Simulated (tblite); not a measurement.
## Geometry relaxation of C$_{3}$H$_{9}$PSi

System: C$_{3}$H$_{9}$PSi.
Method: GFN1-xTB, R-SCC (tblite 0.8.0).

The geometry comes from this level: GFN2-xTB.

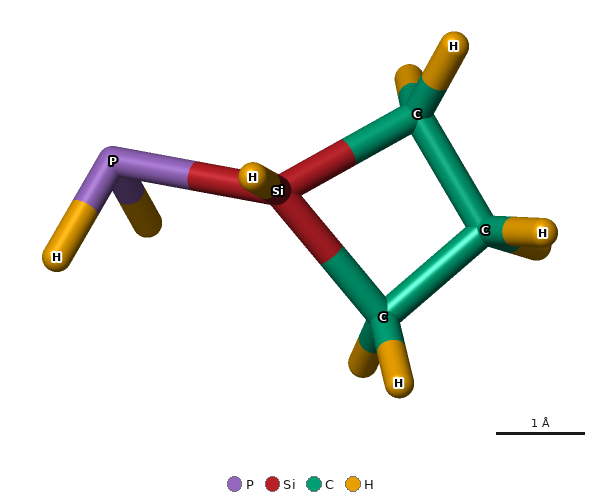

Figure 1. The input geometry (stick view, seen at a tilt).

**The input (script.py)**
```python
import json
import numpy as np
from ase import Atom, Atoms
from tblite.ase import TBLite
from ase.units import Debye
from ase.optimize import BFGS

mol = Atoms([
    Atom("P", (-0.996270, 0.715570, 2.514370)),
    Atom("Si", (-0.447610, -0.525370, 0.725040)),
    Atom("C", (1.356890, -0.405590, 0.093960)),
    Atom("C", (0.859800, -0.151750, -1.340150)),
    Atom("C", (-0.630470, 0.129090, -1.073470)),
    Atom("H", (-0.917940, 1.930660, 1.857190)),
    Atom("H", (-2.355540, 0.616470, 2.282050)),
    Atom("H", (-0.955430, -1.889320, 0.934620)),
    Atom("H", (1.988280, -1.284320, 0.190220)),
    Atom("H", (1.914080, 0.440860, 0.491000)),
    Atom("H", (0.978320, -1.045110, -1.950400)),
    Atom("H", (1.372610, 0.669700, -1.838670)),
    Atom("H", (-1.305010, -0.392170, -1.747100)),
    Atom("H", (-0.861700, 1.191270, -1.138670)),
])
start = mol.get_positions()

mol.calc = TBLite(method="GFN1-xTB", charge=0, verbosity=0)
opt = BFGS(mol, trajectory="opt.traj", logfile="-")
done = opt.run(fmax=0.5, steps=400)
print("converged:", done, "after", opt.nsteps, "steps")
print(f"Energy: {mol.get_potential_energy():.6f} eV")
print(f"Dipole: {np.linalg.norm(mol.get_dipole_moment()) / Debye:.4f} D")
for a, q in zip(mol, mol.get_charges()):
    print(f"{a.symbol}{a.index + 1} {q:+.4f}")
print("Final positions (angstrom):")
for a in mol:
    print(f"{a.symbol:<2} {a.x:12.6f} {a.y:12.6f} {a.z:12.6f}")
print(f"largest displacement {np.linalg.norm(mol.positions - start, axis=1).max():.4f} angstrom")
json.dump(dict(energy=mol.get_potential_energy(), forces=mol.get_forces().tolist(), dipole=mol.get_dipole_moment().tolist(), charges=mol.get_charges().tolist(),
               symbols=mol.get_chemical_symbols(), start=start.tolist(), final=mol.positions.tolist(), success=bool(done)), open("results.json", "w"))
```

Launch command:
```bash
python script.py
```

**What the program printed**
```
Step     Time          Energy          fmax
BFGS:    0 20:06:09     -426.148187        0.896583
BFGS:    1 20:06:09     -426.185290        0.491920
converged: True after 1 steps
Energy: -426.185290 eV
Dipole: 1.0301 D
P1 -0.0707
Si2 +0.2227
C3 -0.1654
C4 -0.0125
C5 -0.1652
H6 +0.0404
H7 +0.0403
H8 -0.0650
H9 +0.0349
H10 +0.0359
H11 +0.0199
H12 +0.0175
H13 +0.0340
H14 +0.0331
Final positions (angstrom):
P     -0.992132     0.709451     2.513068
Si    -0.452484    -0.520943     0.734192
C      1.360186    -0.411503     0.104833
C      0.861109    -0.152303    -1.343322
C     -0.642330     0.127614    -1.072249
H     -0.916961     1.934188     1.855392
H     -2.360275     0.616077     2.282336
H     -0.953439    -1.887635     0.932809
H      1.994495    -1.285633     0.188186
H      1.918271     0.443222     0.490506
H      0.978749    -1.046854    -1.952031
H      1.373181     0.671337    -1.838788
H     -1.306260    -0.391583    -1.753196
H     -0.862099     1.194554    -1.141747
largest displacement 0.0128 angstrom
```

**Trajectory as extended XYZ (Å, eV, eV/Å), 2 frames, from step=0 to step=1**
```
14
Properties=species:S:1:pos:R:3:forces:R:3 step=0 energy=-426.14819
P    -0.9963    0.7156    2.5144    0.2897  -0.4283  -0.0911
Si   -0.4476   -0.5254    0.7250   -0.3412   0.3099   0.6407
C     1.3569   -0.4056    0.0940    0.2307  -0.4139   0.7611
C     0.8598   -0.1517   -1.3401    0.0916  -0.0387  -0.2220
C    -0.6305    0.1291   -1.0735   -0.8302  -0.1033   0.0855
H    -0.9179    1.9307    1.8572    0.0685   0.2470  -0.1258
H    -2.3555    0.6165    2.2820   -0.3314  -0.0275   0.0200
H    -0.9554   -1.8893    0.9346    0.1394   0.1180  -0.1268
H     1.9883   -1.2843    0.1902    0.4351  -0.0919  -0.1424
H     1.9141    0.4409    0.4910    0.2934   0.1653  -0.0346
H     0.9783   -1.0451   -1.9504    0.0300  -0.1221  -0.1142
H     1.3726    0.6697   -1.8387    0.0400   0.1146  -0.0083
H    -1.3050   -0.3922   -1.7471   -0.0875   0.0411  -0.4267
H    -0.8617    1.1913   -1.1387   -0.0280   0.2299  -0.2154
14
Properties=species:S:1:pos:R:3:forces:R:3 step=1 energy=-426.18529
P    -0.9921    0.7095    2.5131    0.0809  -0.1680  -0.0376
Si   -0.4525   -0.5209    0.7342   -0.1771   0.2098   0.3124
C     1.3602   -0.4115    0.1048    0.0084  -0.1476   0.3904
C     0.8611   -0.1523   -1.3433   -0.1152  -0.0859   0.1556
C    -0.6423    0.1276   -1.0722   -0.3640  -0.0357   0.1378
H    -0.9170    1.9342    1.8554    0.0717   0.1000  -0.0463
H    -2.3603    0.6161    2.2823   -0.1760  -0.0272   0.0510
H    -0.9534   -1.8876    0.9328    0.1233   0.1038  -0.1091
H     1.9945   -1.2856    0.1882    0.4563  -0.1575  -0.0950
H     1.9183    0.4432    0.4905    0.2440   0.0715  -0.0322
H     0.9788   -1.0469   -1.9520    0.0294  -0.1019  -0.1050
H     1.3732    0.6713   -1.8388    0.0231   0.0973   0.0120
H    -1.3063   -0.3916   -1.7532   -0.1580   0.0034  -0.4364
H    -0.8621    1.1946   -1.1418   -0.0466   0.1379  -0.1977
```

**Summary**

| quantity | value |
| --- | --- |
| outcome | converged |
| total energy | −15.662021 hartree |
| largest force | 0.492 eV/Å |
| dipole moment | 1.03 D |
| hardware | 1 thread of Intel Xeon @ 2.50GHz (Skylake/Cascade Lake), 189 GiB of memory available, shared host |
| wall time | 1.7 s |
| peak memory | 0.11 GiB |

**Remarks**

Settings chosen away from the usual ones: fmax. These settings are looser than, or depart from, a standard set-up, so the numbers are not reference values for this system.
